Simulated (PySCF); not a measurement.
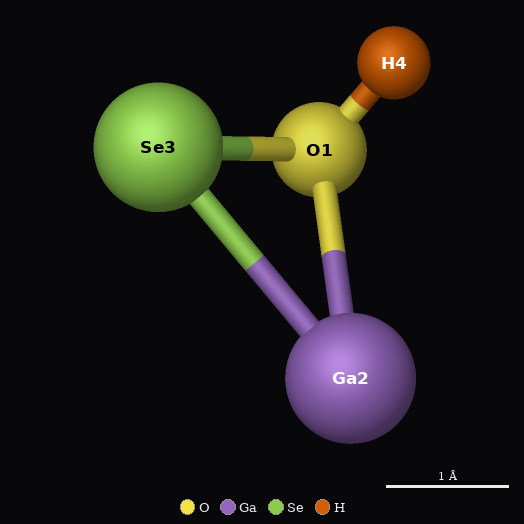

The view is orthographic, and the bar gives the scale. The geometry was computed by an optimisation with PBE0-D4/def2-TZVP. No frequency run is at hand to confirm it as a minimum.

Write Cartesian coordinates in Å in the frame of the picture: x to the right, y up, z towards the viewer, origin at the mean of the atomic positions.

```xyz
4
GaHOSe
O    0.11   0.29  -0.70
Ga   0.37  -1.59   0.54
Se  -1.21   0.31   0.66
H    0.73   1.00  -0.50
```

Cost: the PBE0-D4/def2-TZVP run behind this (4 atoms in its input) took 49 s of wall time on 2 threads of Intel Xeon at 2.6 GHz. The host was shared, so the time is rough.
